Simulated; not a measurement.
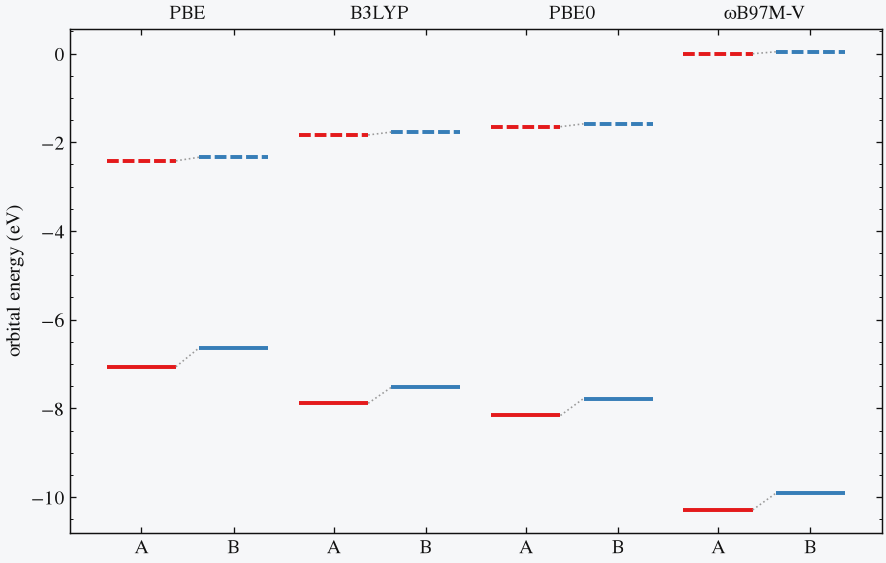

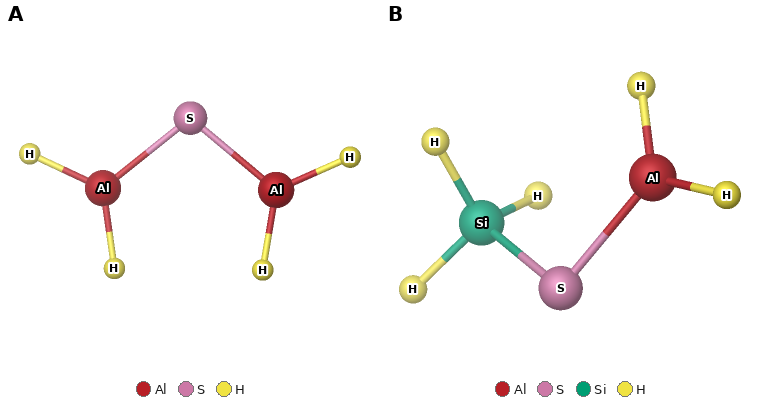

One change: A, Al₂H₄S (SMILES [AlH2][S][AlH2]), becomes B, AlSiH₅S (SMILES [AlH2][S][SiH3]). AlH₂ on S is replaced by SiH₃. HOMO (solid) and LUMO (dashed) computed in def2-TZVPP at PBE0-D4/def2-TZVP geometries, both minima by their frequencies, gas phase. Empty levels above zero depend strongly on the basis.

Question: What does the change do to HOMO and LUMO?

Answer: PBE: the HOMO rises by 0.42 eV, the LUMO rises by 0.08 eV, and the separation goes from 4.64 to 4.30 eV. B3LYP: the HOMO rises by 0.36 eV, the LUMO rises by 0.06 eV, and the separation goes from 6.05 to 5.76 eV. PBE0: the HOMO rises by 0.38 eV, the LUMO rises by 0.06 eV, and the separation goes from 6.51 to 6.19 eV. ωB97M-V: the HOMO rises by 0.37 eV, the LUMO rises by 0.04 eV, and the separation goes from 10.29 to 9.96 eV.

Question: Do the functionals agree on the effect?

Answer: They agree on the direction for both levels; the HOMO shift lies between 0.36 and 0.42 eV and the LUMO shift between 0.04 and 0.08 eV, while the separations themselves differ by up to 5.7 eV between functionals.
